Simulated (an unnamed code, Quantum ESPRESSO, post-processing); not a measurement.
# germanene, 1 layer: capacitance across a vacuum gap, part 3 of 4

How does the Fermi level of germanene, 1 layer move as charge is added against a counter-electrode?

Quantum ESPRESSO 7.5; plane-wave DFT, PBE, GBRV ultrasoft pseudopotentials; geometry by the unnamed code with PAW datasets.

So far. Step 3 (Self-consistent run: charge -0.0428 e): Gauss's law asks for a slope of 180.95 q/A = -0.547 eV/Å in the gap; the run gives -0.548. Step 4 (SCF with pw.x: charge -0.0214 e): The electrode's potential over the Fermi level goes from 1.147 to 2.744 eV, the far face's from 4.202 to 4.278 eV.

**5. Ground state**

q2.in

```
&control
  prefix = 'q2'
  outdir = './out'
  pseudo_dir = './pseudo'
  calculation = 'scf'
  tprnfor = .true.
/
&system
  ibrav = 0
  nat = 2
  ntyp = 1
  ecutwfc = 40
  ecutrho = 200
  occupations = 'smearing'
  smearing = 'fd'
  degauss = 0.004
  assume_isolated = 'esm'
  esm_bc = 'bc3'
  tot_charge = 0.0
/
&electrons
  conv_thr = 1e-08
  mixing_beta = 0.4
  electron_maxstep = 120
  mixing_mode = 'local-TF'
  startingpot = 'file'
/
ATOMIC_SPECIES
  Ge  72.6300  ge_pbe_v1.4.uspp.F.UPF
CELL_PARAMETERS angstrom
  4.04287452510775 -0.00000000000000 -0.00000000000000
  -2.02143726255388 3.50123204305626 -0.00000000000000
  -0.00000000000000 -0.00000000000000 16.69000000000000
ATOMIC_POSITIONS crystal
  Ge  0.666666666667 0.333333333333 0.039589005395
  Ge  0.333333333333 0.666666666667 0.080243229477
K_POINTS automatic
  54 54 1 0 0 0
```

Run with:

```
cp -r out/q1.save out/q2.save
OMP_NUM_THREADS=1 mpirun -n 8 pw.x -nk 8 -in q2.in > q2.out
```

What it wrote:

```text
[banner, memory and clock lines left out]
Program PWSCF v.7.5 starts
[...]
Message from routine setup:
[...]
number of electrons       =        28.00
     number of Kohn-Sham states=           18
     kinetic-energy cutoff     =      40.0000  Ry
     charge density cutoff     =     200.0000  Ry
[...]
number of k points=   271  Fermi-Dirac smearing, width (Ry)=  0.0040
[...]
Dense  grid:    76041 G-vectors     FFT dimensions: (  36,  36, 144)
[...]
The initial density is read from file :
[...]
negative rho (up, down):  5.805E-05 0.000E+00
     Starting wfcs are   18 randomized atomic wfcs
[...]
negative rho (up, down):  1.011E-04 0.000E+00
[...]
estimated scf accuracy    <       0.00388344 Ry
[...]
negative rho (up, down):  2.023E-04 0.000E+00
[...]
estimated scf accuracy    <       0.00190525 Ry
[...]
negative rho (up, down):  1.313E-05 0.000E+00
[...]
estimated scf accuracy    <       0.00018431 Ry
[...]
negative rho (up, down):  7.887E-06 0.000E+00
[...]
estimated scf accuracy    <       0.00009495 Ry
[...]
negative rho (up, down):  6.942E-07 0.000E+00
[...]
estimated scf accuracy    <       0.00007333 Ry
[...]
negative rho (up, down):  3.913E-07 0.000E+00
[...]
estimated scf accuracy    <       0.00001496 Ry
[...]
negative rho (up, down):  3.534E-07 0.000E+00
[...]
estimated scf accuracy    <       0.00000983 Ry
[...]
negative rho (up, down):  5.732E-06 0.000E+00
[...]
estimated scf accuracy    <       0.00001016 Ry
[...]
negative rho (up, down):  1.986E-05 0.000E+00
[...]
estimated scf accuracy    <       0.00000164 Ry
[...]
negative rho (up, down):  1.528E-05 0.000E+00
[...]
estimated scf accuracy    <       0.00000140 Ry
[...]
negative rho (up, down):  5.037E-05 0.000E+00
[...]
estimated scf accuracy    <       0.00000026 Ry
[...]
negative rho (up, down):  2.297E-05 0.000E+00
[...]
estimated scf accuracy    <       0.00000076 Ry
[...]
negative rho (up, down):  4.507E-05 0.000E+00
[...]
estimated scf accuracy    <       0.00000012 Ry
[...]
negative rho (up, down):  5.065E-05 0.000E+00
[...]
estimated scf accuracy    <       0.00000001 Ry
[...]
negative rho (up, down):  5.044E-05 0.000E+00
[...]
estimated scf accuracy    <       0.00000002 Ry
[...]
negative rho (up, down):  6.076E-05 0.000E+00
[...]
the Fermi energy is    -4.4700 ev
!    total energy              =    -427.23078540 Ry
     estimated scf accuracy    <          8.1E-09 Ry
     smearing contrib. (-TS)   =      -0.00005027 Ry
     internal energy E=F+TS    =    -427.23073514 Ry
[...]
one-electron contribution =   -5435.36000025 Ry
     hartree contribution      =    2730.67285948 Ry
     xc contribution           =    -116.45343505 Ry
     ewald contribution        =    2393.90984068 Ry
     convergence has been achieved in  16 iterations
     negative rho (up, down):  6.076E-05 0.000E+00
[...]
Total force =     0.000412     Total SCF correction =     0.000691
[...]
```

Read from the output:

```
Fermi energy                                                   : -4.47 eV
vacuum line at the lower end of the cell, over the Fermi level : 4.472 eV
slope of the potential above                                   : 1.04e-5 eV/Å
vacuum line at the upper end of the cell, over the Fermi level : 4.470 eV
```

The run needed 16 iterations to bring the estimated error under 1e-08 Ry.

The electrode's potential over the Fermi level goes from 2.744 to 4.470 eV, the far face's from 4.278 to 4.472 eV.

**6. SCF with pw.x: charge 0.0214 e**

q3.in is the input of step 5 with these lines changed:

```diff
@@ -1,3 +1,3 @@
 &control
-  prefix = 'q2'
+  prefix = 'q3'
   outdir = './out'
@@ -18,3 +18,3 @@
   esm_bc = 'bc3'
-  tot_charge = 0.0
+  tot_charge = 0.0214
 /
```

Run with:

```
cp -r out/q2.save out/q3.save
OMP_NUM_THREADS=1 mpirun -n 8 pw.x -nk 8 -in q3.in > q3.out
```

What it wrote:

```text
[banner, memory and clock lines left out]
Program PWSCF v.7.5 starts
[...]
Message from routine setup:
[...]
number of electrons       =        27.98
     number of Kohn-Sham states=           18
     kinetic-energy cutoff     =      40.0000  Ry
     charge density cutoff     =     200.0000  Ry
[...]
number of k points=   271  Fermi-Dirac smearing, width (Ry)=  0.0040
[...]
Dense  grid:    76041 G-vectors     FFT dimensions: (  36,  36, 144)
[...]
The initial density is read from file :
[...]
negative rho (up, down):  6.071E-05 0.000E+00
     Starting wfcs are   18 randomized atomic wfcs
[...]
negative rho (up, down):  1.034E-04 0.000E+00
[...]
estimated scf accuracy    <       0.00359612 Ry
[...]
negative rho (up, down):  2.110E-04 0.000E+00
[...]
estimated scf accuracy    <       0.00177984 Ry
[...]
negative rho (up, down):  1.387E-05 0.000E+00
[...]
estimated scf accuracy    <       0.00016113 Ry
[...]
negative rho (up, down):  6.480E-06 0.000E+00
[...]
estimated scf accuracy    <       0.00008596 Ry
[...]
negative rho (up, down):  2.480E-07 0.000E+00
[...]
estimated scf accuracy    <       0.00005958 Ry
[...]
negative rho (up, down):  1.469E-07 0.000E+00
[...]
estimated scf accuracy    <       0.00001709 Ry
[...]
negative rho (up, down):  2.262E-07 0.000E+00
[...]
estimated scf accuracy    <       0.00000999 Ry
[...]
negative rho (up, down):  1.402E-05 0.000E+00
[...]
estimated scf accuracy    <       0.00000753 Ry
[...]
negative rho (up, down):  3.993E-05 0.000E+00
[...]
estimated scf accuracy    <       0.00000058 Ry
[...]
negative rho (up, down):  2.496E-05 0.000E+00
[...]
estimated scf accuracy    <       0.00000048 Ry
[...]
negative rho (up, down):  4.640E-05 0.000E+00
[...]
estimated scf accuracy    <       0.00000018 Ry
[...]
negative rho (up, down):  4.405E-05 0.000E+00
[...]
estimated scf accuracy    <       0.00000035 Ry
[...]
negative rho (up, down):  5.637E-05 0.000E+00
[...]
estimated scf accuracy    <       0.00000005 Ry
[...]
negative rho (up, down):  6.296E-05 0.000E+00
[...]
the Fermi energy is    -6.2143 ev
!    total energy              =    -427.22235239 Ry
     estimated scf accuracy    <          4.0E-09 Ry
     smearing contrib. (-TS)   =      -0.00012362 Ry
     internal energy E=F+TS    =    -427.22222876 Ry
[...]
one-electron contribution =   -5432.15775954 Ry
     hartree contribution      =    2727.46912179 Ry
     xc contribution           =    -116.44343170 Ry
     ewald contribution        =    2393.90984068 Ry
     convergence has been achieved in  14 iterations
     negative rho (up, down):  6.296E-05 0.000E+00
[...]
Total force =     0.000451     Total SCF correction =     0.000413
[...]
```

This step gave:

| Quantity | Value |
| --- | --- |
| Fermi energy | -6.214 eV |
| vacuum line at the lower end of the cell, over the Fermi level | 4.664 eV |
| slope of the potential above | 0.2739 eV/Å |
| vacuum line at the upper end of the cell, over the Fermi level | 6.214 eV |

The electrode's potential over the Fermi level goes from 4.470 to 6.214 eV, the far face's from 4.472 to 4.664 eV.

**7. Ground state: charge 0.0428 e**

q4.in is the input of step 6 with these lines changed:

```diff
@@ -1,3 +1,3 @@
 &control
-  prefix = 'q3'
+  prefix = 'q4'
   outdir = './out'
@@ -18,3 +18,3 @@
   esm_bc = 'bc3'
-  tot_charge = 0.0214
+  tot_charge = 0.0428
 /
```

Run with:

```
cp -r out/q3.save out/q4.save
OMP_NUM_THREADS=1 mpirun -n 8 pw.x -nk 8 -in q4.in > q4.out
```

What it wrote:

```text
[banner, memory and clock lines left out]
Program PWSCF v.7.5 starts
[...]
Message from routine setup:
[...]
number of electrons       =        27.96
     number of Kohn-Sham states=           18
     kinetic-energy cutoff     =      40.0000  Ry
     charge density cutoff     =     200.0000  Ry
[...]
number of k points=   271  Fermi-Dirac smearing, width (Ry)=  0.0040
[...]
Dense  grid:    76041 G-vectors     FFT dimensions: (  36,  36, 144)
[...]
The initial density is read from file :
[...]
negative rho (up, down):  6.291E-05 0.000E+00
     Starting wfcs are   18 randomized atomic wfcs
[...]
negative rho (up, down):  1.005E-04 0.000E+00
[...]
estimated scf accuracy    <       0.00344065 Ry
[...]
negative rho (up, down):  2.035E-04 0.000E+00
[...]
estimated scf accuracy    <       0.00172269 Ry
[...]
negative rho (up, down):  1.341E-05 0.000E+00
[...]
estimated scf accuracy    <       0.00015062 Ry
[...]
negative rho (up, down):  5.727E-06 0.000E+00
[...]
estimated scf accuracy    <       0.00008122 Ry
[...]
negative rho (up, down):  4.676E-07 0.000E+00
[...]
estimated scf accuracy    <       0.00004891 Ry
[...]
negative rho (up, down):  3.079E-07 0.000E+00
[...]
estimated scf accuracy    <       0.00001795 Ry
[...]
negative rho (up, down):  9.278E-07 0.000E+00
[...]
estimated scf accuracy    <       0.00000714 Ry
[...]
negative rho (up, down):  8.717E-06 0.000E+00
[...]
estimated scf accuracy    <       0.00000253 Ry
[...]
negative rho (up, down):  8.126E-05 0.000E+00
[...]
estimated scf accuracy    <       0.00000069 Ry
[...]
negative rho (up, down):  4.939E-05 0.000E+00
[...]
estimated scf accuracy    <       0.00000189 Ry
[...]
negative rho (up, down):  4.077E-05 0.000E+00
[...]
estimated scf accuracy    <       0.00000005 Ry
[...]
negative rho (up, down):  6.105E-05 0.000E+00
[...]
estimated scf accuracy    <       0.00000009 Ry
[...]
negative rho (up, down):  6.022E-05 0.000E+00
[...]
estimated scf accuracy    <       0.00000002 Ry
[...]
negative rho (up, down):  6.489E-05 0.000E+00
[...]
the Fermi energy is    -7.8599 ev
!    total energy              =    -427.21127973 Ry
     estimated scf accuracy    <          5.5E-09 Ry
     smearing contrib. (-TS)   =      -0.00018735 Ry
     internal energy E=F+TS    =    -427.21109239 Ry
[...]
one-electron contribution =   -5428.93668000 Ry
     hartree contribution      =    2724.24927794 Ry
     xc contribution           =    -116.43353101 Ry
     ewald contribution        =    2393.90984068 Ry
     convergence has been achieved in  14 iterations
     negative rho (up, down):  6.489E-05 0.000E+00
[...]
Total force =     0.000856     Total SCF correction =     0.000707
[...]
```

Numbers from this step:

```
Fermi energy                                                   : -7.860 eV
vacuum line at the lower end of the cell, over the Fermi level : 4.750 eV
slope of the potential above                                   : 0.5478 eV/Å
vacuum line at the upper end of the cell, over the Fermi level : 7.860 eV
```

The electrode's potential over the Fermi level goes from 6.214 to 7.860 eV, the far face's from 4.664 to 4.750 eV.

**8. Self-consistent run: charge 0.0857 e**

q5.in is the input of step 7 with these lines changed:

```diff
@@ -1,3 +1,3 @@
 &control
-  prefix = 'q4'
+  prefix = 'q5'
   outdir = './out'
@@ -18,3 +18,3 @@
   esm_bc = 'bc3'
-  tot_charge = 0.0428
+  tot_charge = 0.0857
 /
```

Run with:

```
cp -r out/q4.save out/q5.save
OMP_NUM_THREADS=1 mpirun -n 8 pw.x -nk 8 -in q5.in > q5.out
```

What it wrote:

```text
[banner, memory and clock lines left out]
Program PWSCF v.7.5 starts
[...]
Message from routine setup:
[...]
number of electrons       =        27.91
     number of Kohn-Sham states=           18
     kinetic-energy cutoff     =      40.0000  Ry
     charge density cutoff     =     200.0000  Ry
[...]
number of k points=   271  Fermi-Dirac smearing, width (Ry)=  0.0040
[...]
Dense  grid:    76041 G-vectors     FFT dimensions: (  36,  36, 144)
[...]
The initial density is read from file :
[...]
negative rho (up, down):  6.479E-05 0.000E+00
     Starting wfcs are   18 randomized atomic wfcs
[...]
negative rho (up, down):  1.276E-04 0.000E+00
[...]
estimated scf accuracy    <       0.01268898 Ry
[...]
negative rho (up, down):  4.186E-04 0.000E+00
[...]
estimated scf accuracy    <       0.00657497 Ry
[...]
negative rho (up, down):  3.989E-05 0.000E+00
[...]
estimated scf accuracy    <       0.00058893 Ry
[...]
negative rho (up, down):  1.770E-05 0.000E+00
[...]
estimated scf accuracy    <       0.00022692 Ry
[...]
negative rho (up, down):  2.267E-07 0.000E+00
[...]
estimated scf accuracy    <       0.00013100 Ry
[...]
negative rho (up, down):  5.538E-08 0.000E+00
[...]
estimated scf accuracy    <       0.00020917 Ry
[...]
negative rho (up, down):  4.061E-08 0.000E+00
[...]
estimated scf accuracy    <       0.00006583 Ry
[...]
negative rho (up, down):  3.545E-05 0.000E+00
[...]
estimated scf accuracy    <       0.00002384 Ry
[...]
negative rho (up, down):  1.534E-04 0.000E+00
[...]
estimated scf accuracy    <       0.00000331 Ry
[...]
negative rho (up, down):  8.902E-05 0.000E+00
[...]
estimated scf accuracy    <       0.00000209 Ry
[...]
negative rho (up, down):  2.261E-05 0.000E+00
[...]
estimated scf accuracy    <       0.00000054 Ry
[...]
negative rho (up, down):  2.398E-05 0.000E+00
[...]
estimated scf accuracy    <       0.00000351 Ry
[...]
negative rho (up, down):  5.983E-05 0.000E+00
[...]
estimated scf accuracy    <       0.00000004 Ry
[...]
negative rho (up, down):  6.004E-05 0.000E+00
[...]
estimated scf accuracy    <       0.00000005 Ry
[...]
negative rho (up, down):  6.811E-05 0.000E+00
[...]
the Fermi energy is   -11.1205 ev
!    total energy              =    -427.18135121 Ry
     estimated scf accuracy    <          5.7E-09 Ry
     smearing contrib. (-TS)   =      -0.00029765 Ry
     internal energy E=F+TS    =    -427.18105356 Ry
[...]
one-electron contribution =   -5422.40313714 Ry
     hartree contribution      =    2717.72505499 Ry
     xc contribution           =    -116.41281210 Ry
     ewald contribution        =    2393.90984068 Ry
     convergence has been achieved in  15 iterations
     negative rho (up, down):  6.811E-05 0.000E+00
[...]
Total force =     0.001117     Total SCF correction =     0.000329
[...]
```

This step gave:

| Property | Result |
| --- | --- |
| Fermi energy | -11.12 eV |
| vacuum line at the lower end of the cell, over the Fermi level | 4.844 eV |
| slope of the potential above | 1.097 eV/Å |
| vacuum line at the upper end of the cell, over the Fermi level | 11.12 eV |

The electrode's potential over the Fermi level goes from 7.860 to 11.121 eV, the far face's from 4.750 to 4.844 eV.

Gauss's law asks for a slope of 180.95 q/A = 1.096 eV/Å in the gap; the run gives 1.097.

Each curve counts from the Fermi level of its own run.

The runs together. The potential energy by z:

| z (Å) | potential at -0.0428 e (eV) | potential at -0.0214 e (eV) | potential at 0 e (eV) | potential at 0.0214 e (eV) | potential at 0.0428 e (eV) | potential at 0.0857 e (eV) |
| --- | --- | --- | --- | --- | --- | --- |
| -7.5 | 4.20 | 4.28 | 4.47 | 4.66 | 4.75 | 4.84 |
| -5.0 | 4.20 | 4.28 | 4.47 | 4.66 | 4.75 | 4.84 |
| -2.5 | 4.20 | 4.27 | 4.46 | 4.66 | 4.74 | 4.84 |
| 0.0 | -1.41 | -1.34 | -1.15 | -0.969 | -0.893 | -0.816 |
| 2.5 | 2.60 | 2.71 | 2.94 | 3.18 | 3.31 | 3.52 |
| 5.0 | 2.97 | 3.66 | 4.47 | 5.30 | 6.03 | 7.46 |
| 7.5 | 1.61 | 2.97 | 4.47 | 5.98 | 7.40 | 10.2 |

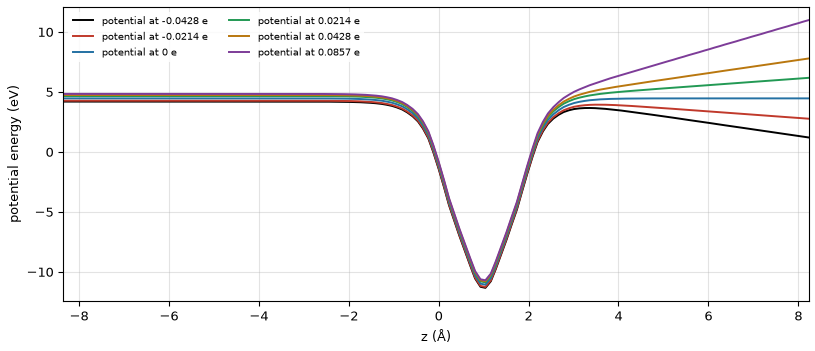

Potential energy against z.

**9. Potential against charge, and the capacitance**

Read from the output:

- mean capacitance (straight-line fit): 1.450 μF/cm²
- effective gap ε₀/C: 6.108 Å

Electrode's potential less the Fermi level against charge of the slab:

| charge of the slab (1e13 e/cm²) | electrode's potential less the Fermi level (eV) |
| --- | --- |
| -3.02 | 1.15 |
| -1.51 | 2.74 |
| 0.00 | 4.47 |
| 1.51 | 6.21 |
| 3.02 | 7.86 |
| 6.05 | 11.1 |

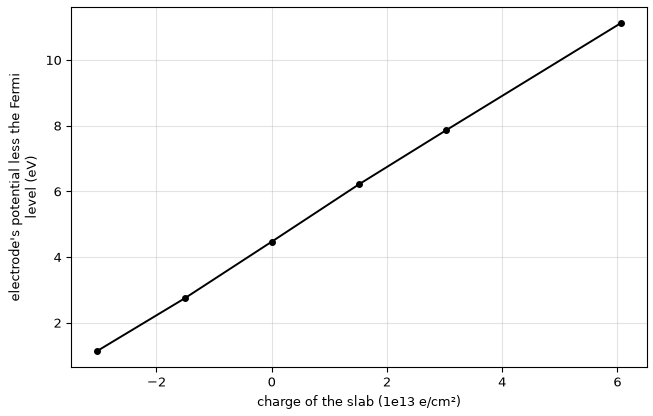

Electrode's potential less the Fermi level against charge of the slab.

The differential capacitance by charge of the slab:

| charge of the slab (1e13 e/cm²) | differential capacitance (μF/cm²) |
| --- | --- |
| -2.27 | 1.52 |
| -0.76 | 1.40 |
| 0.76 | 1.39 |
| 2.27 | 1.47 |
| 4.54 | 1.49 |

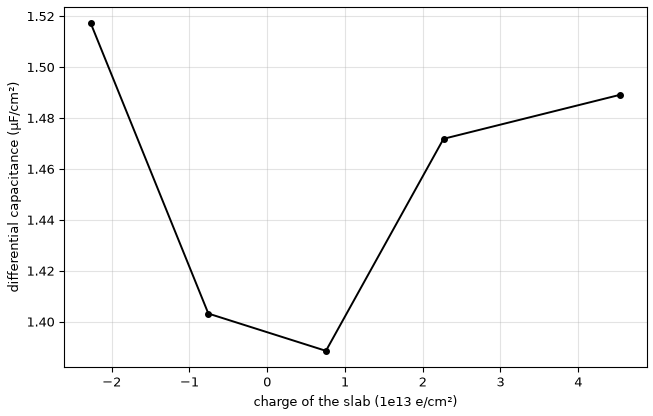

Differential capacitance, plotted against charge of the slab.

[end of part 3 of 4]

[Logs are printed without paths, hosts, clocks, repeated set-up lines and the standing remarks that a program may print on its own settings, such as how far it seeks lower states.]

[Hosts, paths, dates, database ids (printed as entryN), source tags and the programs' standing remarks are cut or masked in the printed files.]

[Maps of the electrostatic potential energy from the unnamed code leave out the sawtooth potential of an applied field or a dipole correction, so their vacuum need not be flat; planar profiles and work functions include it.]
